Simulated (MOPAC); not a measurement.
# C2H8BrGeSi (SMILES C[SiH2][CH][GeH2][Br]): MNDO (COSMO benzene)

We compute a geometry optimisation of C2H8BrGeSi. 

The results are computed with MOPAC 23.2.5.

6 further runs of the same task are left out: 4 that didn't finish, 2 set aside as unsound or not needed.

## 1. The system as given

C2H8BrGeSi: 13 atoms, total charge 0, spin state doublet. As SMILES, `C[SiH2][CH][GeH2][Br]`. The shape comes from GFN2-xTB, which is rough for such elements, and wasn't checked as a minimum. This is one conformer, not always the lowest. The run starts from this shape.

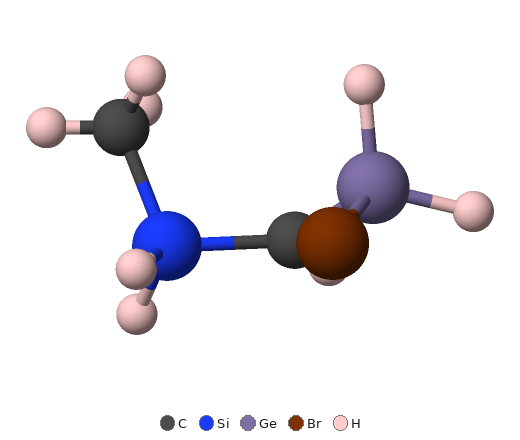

Viewed from a chosen angle; carbon dark grey, silicon blue, germanium purple, bromine brown, hydrogen pink.

## 2. A structure relaxation at MNDO (COSMO benzene)

mol.sdf reads:

```

     RDKit          3D

 13 12  0  0  0  0  0  0  0  0999 V2000
   -1.8585   -0.5054    0.7748 C   0  0  0  0  0  0  0  0  0  0  0  0
   -0.1884    0.2753    1.2696 Si  0  0  0  0  0  4  0  0  0  0  0  0
    1.1101   -0.3924    0.1092 C   0  0  0  0  0  3  0  0  0  0  0  0
    1.4054    0.1819   -1.6989 Ge  0  0  0  0  0  4  0  0  0  0  0  0
    1.5171    2.4629   -1.7538 Br  0  0  0  0  0  0  0  0  0  0  0  0
   -1.8309   -1.5881    0.8559 H   0  0  0  0  0  0  0  0  0  0  0  0
   -2.6467   -0.1411    1.4255 H   0  0  0  0  0  0  0  0  0  0  0  0
   -2.1237   -0.2521   -0.2480 H   0  0  0  0  0  0  0  0  0  0  0  0
    0.1826   -0.1234    2.6314 H   0  0  0  0  0  0  0  0  0  0  0  0
   -0.2929    1.7324    1.1411 H   0  0  0  0  0  0  0  0  0  0  0  0
    1.7337   -1.2072    0.4478 H   0  0  0  0  0  0  0  0  0  0  0  0
    0.2808   -0.1383   -2.6646 H   0  0  0  0  0  0  0  0  0  0  0  0
    2.7113   -0.3043   -2.2901 H   0  0  0  0  0  0  0  0  0  0  0  0
  2  1  1  0
  3  2  1  0
  4  3  1  0
  5  4  1  0
  6  1  1  0
  7  1  1  0
  8  1  1  0
  9  2  1  0
 10  2  1  0
 11  3  1  0
 12  4  1  0
 13  4  1  0
M  RAD  1   3   2
M  END
$$$$
```

mol.mop reads:

```
CYCLES=200 GNORM=0.1 EPS=2.27 MNDO AUX(PRECISION=6) THREADS=1


C  -1.85850 1 -0.50540 1  0.77480 1
Si -0.18840 1  0.27530 1  1.26960 1
C   1.11010 1 -0.39240 1  0.10920 1
Ge  1.40540 1  0.18190 1 -1.69890 1
Br  1.51710 1  2.46290 1 -1.75380 1
H  -1.83090 1 -1.58810 1  0.85590 1
H  -2.64670 1 -0.14110 1  1.42550 1
H  -2.12370 1 -0.25210 1 -0.24800 1
H   0.18260 1 -0.12340 1  2.63140 1
H  -0.29290 1  1.73240 1  1.14110 1
H   1.73370 1 -1.20720 1  0.44780 1
H   0.28080 1 -0.13830 1 -2.66460 1
H   2.71130 1 -0.30430 1 -2.29010 1
```

Started as:

```bash
obabel mol.sdf -omop -xk "CYCLES=200 GNORM=0.1 EPS=2.27 MNDO AUX(PRECISION=6) THREADS=1" -O mol.mop
mopac mol.mop
```

mol.out:

```text
MOPAC v23.2.5
MNDO CALCULATION RESULTS
[...]
 *  GNORM      - EXIT WHEN GRADIENT NORM DROPS BELOW 0.100
[...]
           Empirical Formula: C2 H8 Si Ge Br  =    13 atoms
      MOLECULAR POINT GROUP   :   C1
[...]
 CYCLE:     1 TIME:   0.016 TIME LEFT:  2.00D  GRAD.:   115.777 HEAT: -2.267311
[...]
 CYCLE:    75 TIME:   0.086 TIME LEFT:  2.00D  GRAD.:     0.995 HEAT: -15.34245
[...]
     SCF FIELD WAS ACHIEVED
[...]
          FINAL HEAT OF FORMATION =        -15.34245 KCAL/MOL =     -64.19280 KJ/MOL
          VAN DER WAALS AREA      =        170.22 SQUARE ANGSTROMS
          DIELECTRIC ENERGY       =         -0.19091 EV
          COSMO AREA              =        170.22 SQUARE ANGSTROMS
          COSMO VOLUME            =        173.32 CUBIC ANGSTROMS
          GRADIENT NORM           =          0.99518          =       0.27601 PER ATOM
          IONIZATION POTENTIAL    =         10.550988 EV
          ALPHA SOMO LUMO (EV)    =        -10.551 -0.221
          BETA  SOMO LUMO (EV)    =        -11.071 -0.700
          NO. OF ALPHA ELECTRONS  =         16
          NO. OF BETA  ELECTRONS  =         15
          MOLECULAR WEIGHT        =        212.6647         POINT GROUP:  C1
[...]
                             CARTESIAN COORDINATES
   1    C       -1.761338325    -0.920753688     1.043567550
   2   Si       -0.432865304     0.297984489     1.145279270
   3    C        0.905010288    -0.126646741     0.073809382
   4   Ge        1.220307300     0.258645199    -1.724028319
   5   Br        2.010236595     2.511118812    -1.829315441
   6    H       -1.379391822    -1.956631917     0.965526512
   7    H       -2.405384271    -0.885241055     1.943177945
   8    H       -2.421374564    -0.753981802     0.170857935
   9    H        0.021653219     0.366580309     2.449362922
  10    H       -0.917609007     1.544230430     0.789793074
  11    H        1.685464842    -0.708908150     0.566540535
  12    H       -0.023435085     0.250329888    -2.527467212
  13    H        2.297329873    -0.562421650    -2.322541003
[...]
              NET ATOMIC CHARGES AND DIPOLE CONTRIBUTIONS
  ATOM NO.   TYPE          CHARGE      No. of ELECS.   s-Pop       p-Pop
    1          C          -0.347512        4.3475     1.26777     3.07974
    2         Si           1.457320        2.5427     0.96203     1.58064
    3          C          -0.846649        4.8466     1.39775     3.44890
    4         Ge           1.709144        2.2909     0.84057     1.45029
    5         Br          -0.564077        7.5641     1.99262     5.57146
    6          H           0.001831        0.9982     0.99817
    7          H           0.007146        0.9929     0.99285
    8          H           0.003769        0.9962     0.99623
    9          H          -0.363963        1.3640     1.36396
   10          H          -0.364813        1.3648     1.36481
   11          H           0.063527        0.9365     0.93647
   12          H          -0.379060        1.3791     1.37906
[...]
 DIPOLE           X         Y         Z       TOTAL
 POINT-CHG.    -1.367    -3.605     0.167     3.859
 HYBRID         0.103    -0.716     0.384     0.819
 SUM           -1.263    -4.321     0.551     4.535
[...]
                    (S**2)  =    0.764814
[...]
 * JOB ENDED NORMALLY *
[...]
```

Run time: 1.5 s. Hardware: 1 thread of Arm Neoverse N1, shared host.

Step by step:

| step | energy from the first frame kept (eV) | largest force (eV/Å) |
| --- | --- | --- |
| 0 | 0.0000 | 2.6630 |
| 3 | -0.4645 | 1.3938 |
| 6 | -0.5192 | 0.8125 |
| 9 | -0.5424 | 0.2494 |
| 12 | -0.5472 | 0.0576 |
| 15 | -0.5484 | 0.0364 |
| 18 | -0.5503 | 0.0355 |
| 21 | -0.5510 | 0.0341 |
| 24 | -0.5513 | 0.0208 |
| 27 | -0.5512 | 0.0154 |
| 30 | -0.5516 | 0.0111 |
| 33 | -0.5520 | 0.0130 |
| 36 | -0.5522 | 0.0410 |
| 39 | -0.5521 | 0.0212 |
| 42 | -0.5529 | 0.0623 |
| 45 | -0.5539 | 0.0658 |
| 48 | -0.5555 | 0.0367 |
| 51 | -0.5560 | 0.0694 |
| 54 | -0.5568 | 0.0222 |
| 57 | -0.5575 | 0.0282 |
| 60 | -0.5586 | 0.0410 |
| 63 | -0.5605 | 0.0286 |
| 66 | -0.5628 | 0.0318 |
| 69 | -0.5655 | 0.1335 |
| 72 | -0.5669 | 0.0220 |
| 74 | -0.5670 | 0.0205 |

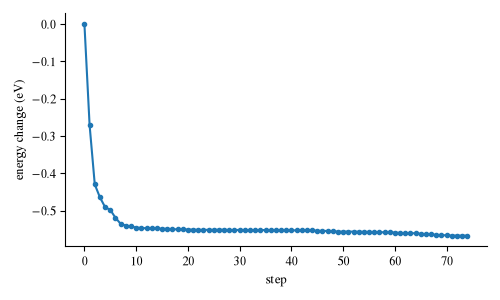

Energy along the run.

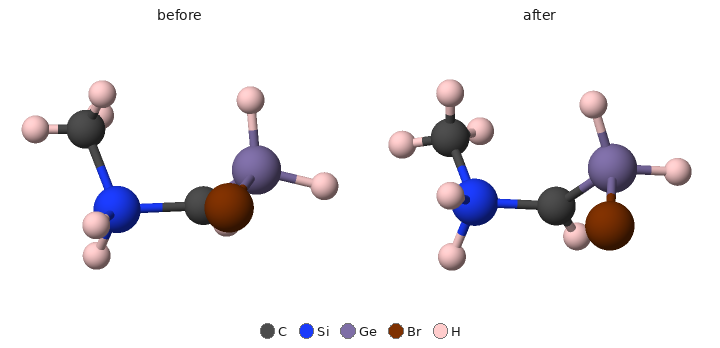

Before and after, at one scale.

After the run. Bond lengths: C1–Si2 1.806 Å, Si2–C3 1.766 Å, C3–Ge4 1.865 Å, Ge4–Br5 2.389 Å, C1–H6 1.107 Å, C1–H7 1.107 Å, C1–H8 1.107 Å, Si2–H9 1.383 Å, Si2–H10 1.384 Å, C3–H11 1.091 Å, Ge4–H12 1.481 Å, Ge4–H13 1.481 Å. Some angles: C1–Si2–C3 111.2°, Si2–C3–Ge4 131.5°, C3–Ge4–Br5 107.0°, C1–Si2–H9 109.2°, C1–Si2–H10 109.6°, C3–Si2–H9 109.6°, C3–Si2–H10 109.0°, Si2–C1–H6 112.4°, Si2–C1–H7 111.1°, Si2–C1–H8 112.4°.

## 3. What came out

At MNDO (COSMO benzene):

| quantity | value |
| --- | --- |
| dipole moment | 4.54 D |
| HOMO energy (over α and β) | -10.55 eV |
| LUMO energy (over α and β) | -0.70 eV |
| heat of formation | -15.3 kcal/mol |
| ⟨S²⟩ | 0.765 |

At the final geometry: Bond lengths: C1–Si2 1.806 Å, Si2–C3 1.766 Å, C3–Ge4 1.865 Å, Ge4–Br5 2.389 Å, C1–H6 1.107 Å, C1–H7 1.107 Å, C1–H8 1.107 Å, Si2–H9 1.383 Å, Si2–H10 1.384 Å, C3–H11 1.091 Å, Ge4–H12 1.481 Å, Ge4–H13 1.481 Å. Some angles: C1–Si2–C3 111.2°, Si2–C3–Ge4 131.5°, C3–Ge4–Br5 107.0°, C1–Si2–H9 109.2°, C1–Si2–H10 109.6°, C3–Si2–H9 109.6°, C3–Si2–H10 109.0°, Si2–C1–H6 112.4°, Si2–C1–H7 111.1°, Si2–C1–H8 112.4°. The optimisation stopped short of its gradient threshold. The optimisation took 74 steps and changed the energy by -0.567 eV.
